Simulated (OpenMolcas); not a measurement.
Excited-state calculation of C₂H₅BO (part 1 of 4)

- system: C₂H₅BO
- method: CASPT2/ANO-XS-VDZ, DKH2 (OpenMolcas 26.06)

The geometry comes from this level: PBE0-D4/def2-TZVP.

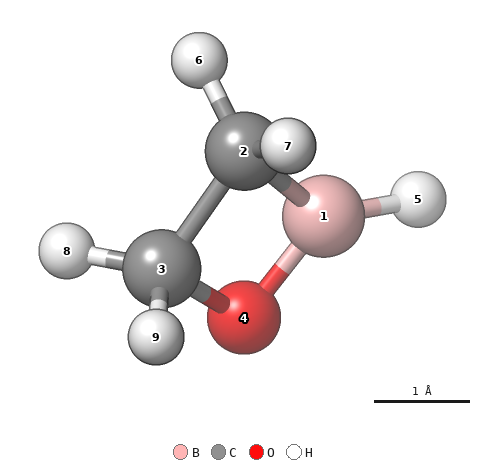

Figure 1. The structure (ball-and-stick view, seen at a tilt; atoms are numbered from 1 in the order of the input). Bond lengths as drawn: B–C 1.58 Å, B–H 1.19 Å, B–O 1.36 Å, C–C 1.53 Å, C–H 1.09 Å and C–O 1.45 Å.

**Input**
```
&GATEWAY
 COORD
 9
 bohr
 B     -0.76080374     0.57013037    -2.04468367
 C      0.95620142     1.16596102     0.32314317
 C     -0.18632700    -1.35984692     1.16728383
 O     -1.67202968    -1.66012440    -1.12665472
 H     -1.31713911     1.46038035    -4.04306904
 H      0.44654228     2.79490494     1.47814377
 H      2.99748358     1.16048081     0.03968425
 H     -1.43165651    -1.28747041     2.81040069
 H      1.13496951    -2.93191008     1.36343740
 BASIS
 ANO-XS-VDZ
 GROUP
 NoSym
 RICD

&SEWARD
 RELATIVISTIC
 R02E00

&RASSCF
 FILEORB
 $CurrDir/step2.RasOrb
 SPIN
 1
 NACTEL
 4 0 0
 INACTIVE
 13
 RAS2
 4
 CIROOT
 3 3 1
 ORBLISTING
 NoCore
 PRWF
 0.01

&CASPT2
 MULTISTATE
 all
 IPEA
 0
 IMAGINARY
 0.3
```

Machine: 1 thread of AMD EPYC (Zen 3), 192 GiB of memory available, shared host.

Launched with:
```bash
export MOLCAS_MEM=1860
pymolcas step14.inp > step14.log
```

**What the program printed**
```
--- Start Module: gateway ---

                                              &GATEWAY

                       available to each process: 1.9 GB of memory, 1 thread

++    Symmetry information:
      ---------------------

                    Character Table for C1

                             E
                    a        1  x, y, xy, Rz, z, xz, Ry, yz, Rx, I
--

++    Basis set information:
      ----------------------

      Basis set label: B.ANO-XS...3S2P.

      Electronic valence basis set:
      ------------------
      Associated Effective Charge   5.000000 au
      Associated Actual Charge      5.000000 au
      Nuclear Model: Finite nucleus - Gaussian distribution
        Gaussian exponent, Xi/bohr**(-2):  7.11787E+08

      Shell  nPrim  nBasis  Cartesian Spherical Contaminant
         s       8       3        X
         p       4       2        X

      Basis set label: C.ANO-XS...3S2P.

      Electronic valence basis set:
      ------------------
      Associated Effective Charge   6.000000 au
      Associated Actual Charge      6.000000 au
      Nuclear Model: Finite nucleus - Gaussian distribution
        Gaussian exponent, Xi/bohr**(-2):  6.80775E+08

      Shell  nPrim  nBasis  Cartesian Spherical Contaminant
         s       8       3        X
         p       4       2        X

      Basis set label: O.ANO-XS...3S2P.

      Electronic valence basis set:
      ------------------
      Associated Effective Charge   8.000000 au
      Associated Actual Charge      8.000000 au
      Nuclear Model: Finite nucleus - Gaussian distribution
        Gaussian exponent, Xi/bohr**(-2):  5.86314E+08

      Shell  nPrim  nBasis  Cartesian Spherical Contaminant
         s       8       3        X
         p       4       2        X

      Basis set label: H.ANO-XS...2S.

      Electronic valence basis set:
      ------------------
      Associated Effective Charge   1.000000 au
      Associated Actual Charge      1.000000 au
      Nuclear Model: Finite nucleus - Gaussian distribution
        Gaussian exponent, Xi/bohr**(-2):  2.12482E+09

      Shell  nPrim  nBasis  Cartesian Spherical Contaminant
         s       4       2        X
--

++    Molecular structure info:
      -------------------------

                    ************************************************
                    **** Cartesian Coordinates / bohr, angstrom ****
                    ************************************************

     Center  Label                x              y              z                     x              y              z
        1      B1              -0.760804       0.570130      -2.044684             -0.402600       0.301700      -1.082000
        2      C2               0.956201       1.165961       0.323143              0.506000       0.617000       0.171000
        3      C3              -0.186327      -1.359847       1.167284             -0.098600      -0.719600       0.617700
        4      O4              -1.672030      -1.660124      -1.126655             -0.884800      -0.878500      -0.596200
        5      H5              -1.317139       1.460380      -4.043069             -0.697000       0.772800      -2.139500
        6      H6               0.446542       2.794905       1.478144              0.236300       1.479000       0.782200
        7      H7               2.997484       1.160481       0.039684              1.586200       0.614100       0.021000
        8      H8              -1.431657      -1.287470       2.810401             -0.757600      -0.681300       1.487200
        9      H9               1.134970      -2.931910       1.363437              0.600600      -1.551500       0.721500

                    ***************************************
                    *    InterNuclear Distances / bohr    *
                    ***************************************

               1 B1            2 C2            3 C3            4 O4            5 H5            6 H6
    1 B1       0.000000
    2 C2       2.984916        0.000000
    3 C3       3.790986        2.897870        0.000000
    4 O4       2.578206        4.122653        2.749479        0.000000
    5 H5       2.257343        4.931386        6.031600        4.285904        0.000000
    6 H6       4.337928        2.060883        4.214157        5.578585        5.947715        0.000000
    7 H7       4.337952        2.060876        4.214283        5.578576        5.947670        3.353775
    8 H8       5.241428        4.231742        2.062987        3.961951        7.384703        4.687038
    9 H9       5.241520        4.231633        2.062931        3.961975        7.384806        5.769185

               7 H7            8 H8            9 H9
    7 H7       0.000000
    8 H8       5.769455        0.000000
    9 H9       4.687104        3.374234        0.000000

                    *******************************************
                    *    InterNuclear Distances / angstrom    *
                    *******************************************

               1 B1            2 C2            3 C3            4 O4            5 H5            6 H6
    1 B1       0.000000
    2 C2       1.579550        0.000000
    3 C3       2.006103        1.533487        0.000000
    4 O4       1.364328        2.181614        1.454961        0.000000
    5 H5       1.194535        2.609577        3.191785        2.268003        0.000000
    6 H6       2.295533        1.090572        2.230036        2.952060        3.147395        0.000000
    7 H7       2.295545        1.090569        2.230103        2.952055        3.147372        1.774742
    8 H8       2.773644        2.239341        1.091686        2.096574        3.907817        2.480274
    9 H9       2.773693        2.239284        1.091656        2.096587        3.907871        3.052921

               7 H7            8 H8            9 H9
    7 H7       0.000000
    8 H8       3.053064        0.000000
    9 H9       2.480309        1.785568        0.000000

                    **************************************
                    *    Valence Bond Angles / degree    *
                    **************************************
                          Atom centers                 Phi
                      2 C2       1 B1       4 O4        95.37
                      2 C2       1 B1       5 H5       139.93
                      4 O4       1 B1       5 H5       124.70
                      1 B1       2 C2       3 C3        80.23
                      1 B1       2 C2       6 H6       117.39
                      1 B1       2 C2       7 H7       117.39
                      3 C3       2 C2       6 H6       115.35
                      3 C3       2 C2       7 H7       115.36
                      6 H6       2 C2       7 H7       108.91
                      2 C2       3 C3       4 O4        93.74
                      2 C2       3 C3       8 H8       116.07
                      2 C2       3 C3       9 H9       116.06
                      4 O4       3 C3       8 H8       110.01
                      4 O4       3 C3       9 H9       110.01
                      8 H8       3 C3       9 H9       109.73
                      1 B1       4 O4       3 C3        90.67

           ***************************************************************
           *              Valence Dihedral Angles / degree               *
           ***************************************************************
                    Atom centers                       Phi1     Phi2     Theta
           4 O4       1 B1       2 C2       6 H6         95.37   117.39  -113.59
           4 O4       1 B1       2 C2       7 H7         95.37   117.39   113.59
           5 H5       1 B1       2 C2       6 H6        139.93   117.39    66.42
           5 H5       1 B1       2 C2       7 H7        139.93   117.39   -66.41
           2 C2       1 B1       4 O4       3 C3         95.37    90.67     0.00
           3 C3       2 C2       1 B1       4 O4         80.23    95.37    -0.00
           3 C3       2 C2       1 B1       5 H5         80.23   139.93  -180.00
           1 B1       2 C2       3 C3       4 O4         80.23    93.74     0.00
           1 B1       2 C2       3 C3       8 H8         80.23   116.07  -114.43
           1 B1       2 C2       3 C3       9 H9         80.23   116.06   114.44
           6 H6       2 C2       3 C3       8 H8        115.35   116.07     1.36
           6 H6       2 C2       3 C3       9 H9        115.35   116.06  -129.77
           7 H7       2 C2       3 C3       8 H8        115.36   116.07   129.78
           7 H7       2 C2       3 C3       9 H9        115.36   116.06    -1.35
           4 O4       3 C3       2 C2       6 H6         93.74   115.35   115.79
           4 O4       3 C3       2 C2       7 H7         93.74   115.36  -115.79
           3 C3       4 O4       1 B1       5 H5         90.67   124.70   180.00
           1 B1       4 O4       3 C3       2 C2         90.67    93.74    -0.00
           1 B1       4 O4       3 C3       8 H8         90.67   110.01   119.50
           1 B1       4 O4       3 C3       9 H9         90.67   110.01  -119.50
--

            Nuclear Potential Energy            111.71300753 au

--- Stop Module: gateway /rc=_RC_ALL_IS_WELL_ ---

--- Start Module: seward ---

                                              &SEWARD

                       available to each process: 1.9 GB of memory, 1 thread

               SEWARD will generate:
                  Multipole Moment integrals up to order  2
                  Kinetic Energy integrals
                  Nuclear Attraction integrals (finite nuclei - Gaussian type)
                  One-Electron Hamiltonian integrals
                  Velocity integrals
                  Relativistic Douglas-Kroll-Hess integrals:
                    - Parametrization         : EXP
                    - DKH order of Hamiltonian: 2
                    - DKH order of Properties : 0
                         - multipole moment operators
                         - electric potential operators
                         - contact operators
                  Orbital angular momentum around ( -0.4289  -0.3818  -0.3744 )
                  Velocity quadrupole around ( -0.4289  -0.3818  -0.3744 )
                  RI decomposed two-electron repulsion integrals stored Cholesky style
                   - acCD auxiliary basis
                   - CD Threshold:   1.00E-04

                   Integrals are discarded if absolute value <: 1.00E-14
                   Integral cutoff threshold is set to       <: 1.00E-16

            Nuclear Potential Energy            111.71300753 au

      Basis set specifications :
      Symmetry species         a
      Basis functions           46

--- Stop Module: seward /rc=_RC_ALL_IS_WELL_ ---

--- Start Module: rasscf ---

                                              &RASSCF

                       available to each process: 1.9 GB of memory, 1 thread

      Header of the ONEINT file:
      --------------------------

      OrdInt status: non-squared

      Cartesian coordinates in angstrom:
      -----------------------------------------------------
      No.  Label        X            Y            Z
      -----------------------------------------------------
       1   B1        -0.40260000   0.30170000  -1.08200000
       2   C2         0.50600000   0.61700000   0.17100000
       3   C3        -0.09860000  -0.71960000   0.61770000
       4   O4        -0.88480000  -0.87850000  -0.59620000
       5   H5        -0.69700000   0.77280000  -2.13950000
       6   H6         0.23630000   1.47900000   0.78220000
       7   H7         1.58620000   0.61410000   0.02100000
       8   H8        -0.75760000  -0.68130000   1.48720000
       9   H9         0.60060000  -1.55150000   0.72150000
      -----------------------------------------------------
      Nuclear repulsion energy =  111.71300753

++    Wave function specifications:
      -----------------------------

      Number of closed shell electrons          26
      Number of electrons in active shells       4
      Max number of holes in RAS1 space          0
      Max nr of electrons in RAS3 space          0
      Number of inactive orbitals               13
      Number of active orbitals                  4
      Number of secondary orbitals              29
      Spin quantum number                      0.0
      State symmetry                             1
--

++    Orbital specifications:
      -----------------------

      Symmetry species                           1
                                                 a
      Frozen orbitals                            0
      Inactive orbitals                         13
      Active orbitals                            4
      RAS1 orbitals                              0
      RAS2 orbitals                              4
      RAS3 orbitals                              0
      Secondary orbitals                        29
      Deleted orbitals                           0
      Number of basis functions                 46
--

++    CI expansion specifications:
      ----------------------------

      Number of CSFs                            20
      Number of spin combinations               21
      Number of determinants                    36
      Number of root(s) required                 3
      Root chosen for geometry opt.              3
      CI roots used                              1     2     3
      weights                                0.333 0.333 0.333
      highest root included in the CI            3
      max. size of the explicit Hamiltonian     20
--

++    Optimization specifications:
      ----------------------------

      RASSCF algorithm: LK RI/DF
      Maximum number of macro iterations       200
      Maximum number of SX iterations          100
      Threshold for RASSCF energy            1.000E-08
      Threshold for max MO rotation          1.000E-01
      Threshold for max BLB element          1.000E-04
      Level shift parameter                  5.000E-01
      Make Quasi-Newton update
--

      The MO-coefficients are taken from the file:
      step2.RasOrb
      Title: RASSCF average (pseudo-natural) orbitals

      Total molecular charge    0.00

      ************************************************************************************************************************
      *                                            Wave function control section                                             *
      ************************************************************************************************************************

                                         RASSCF iterations: Energy and convergence statistics
                                         ----------------------------------------------------

          iter iter root      energy       change     param      element    value   shift minimum  type update hh:mm:ss
 Nr of preliminary CI iterations:   1
        1   1    4    0  -178.00709139    0.00E+00  -1.15E-05   16  19 1 -3.49E-06   0.35   0.00    SX    NO    0:00:00
        2   1    3    0  -178.00709139   -1.86E-10   5.60E-06   16  19 1 -2.61E-06   0.35   0.00    SX    NO    0:00:00
        3   1    3    0  -178.00709139   -6.43E-11   4.18E-06   16  19 1 -1.95E-06   0.35   0.00    SX    NO    0:00:00
        4   1    3    0  -178.00709139   -3.03E-11   3.12E-06   16  19 1 -1.46E-06   0.35   0.00    SX    NO    0:00:00
      Convergence after  4 iterations
        5   1    3    0  -178.00709139   -1.51E-11   3.12E-06   16  19 1 -1.09E-06   0.35   0.00    SX    NO    0:00:00

      ************************************************************************************************************************
                                                      Wave function printout:
                       occupation of active orbitals, and spin coupling of open shells (u,d: Spin up or down)
      ************************************************************************************************************************

      Note: transformation to natural orbitals
      has been made, which may change the order of the CSFs.

      printout of CI-coefficients larger than  0.01 for root  1
      energy=    -178.206490
      conf/sym  1111     Coeff  Weight
             1  2200  -0.92468 0.85504
             3  2u0d  -0.08259 0.00682
             4  u2d0  -0.36100 0.13032
             8  2002   0.05139 0.00264
            10  udud   0.03820 0.00146
            12  0220   0.02689 0.00072
            15  uudd  -0.04911 0.00241
            17  u0d2  -0.01875 0.00035

      printout of CI-coefficients larger than  0.01 for root  2
      energy=    -177.932351
      conf/sym  1111     Coeff  Weight
             2  2ud0   0.99737 0.99476
             7  20ud  -0.06874 0.00473
            16  u02d   0.01907 0.00036

      printout of CI-coefficients larger than  0.01 for root  3
      energy=    -177.882433
      conf/sym  1111     Coeff  Weight
             1  2200   0.35084 0.12309
             3  2u0d   0.14717 0.02166
             4  u2d0  -0.92086 0.84797
             6  2020   0.01304 0.00017
             8  2002  -0.01898 0.00036
            10  udud   0.04088 0.00167
            15  uudd  -0.04427 0.00196
            17  u0d2  -0.04380 0.00192
            18  0u2d  -0.03231 0.00104

      Natural orbitals and occupation numbers for root  1
      sym 1:   1.975322   1.985749   0.024656   0.014273

      Natural orbitals and occupation numbers for root  2
      sym 1:   1.999328   0.999715   1.000364   0.000593

      Natural orbitals and occupation numbers for root  3
      sym 1:   1.476358   1.968671   0.523903   0.031068

      ************************************************************************************************************************
      *                                                    Final results                                                     *
      ************************************************************************************************************************
```

Time and hardware: the OpenMolcas run behind this (9 atoms in its input) took 4.8 s (wall time) on one thread of AMD EPYC 7R43 (Zen 3). The machine was shared with other jobs.
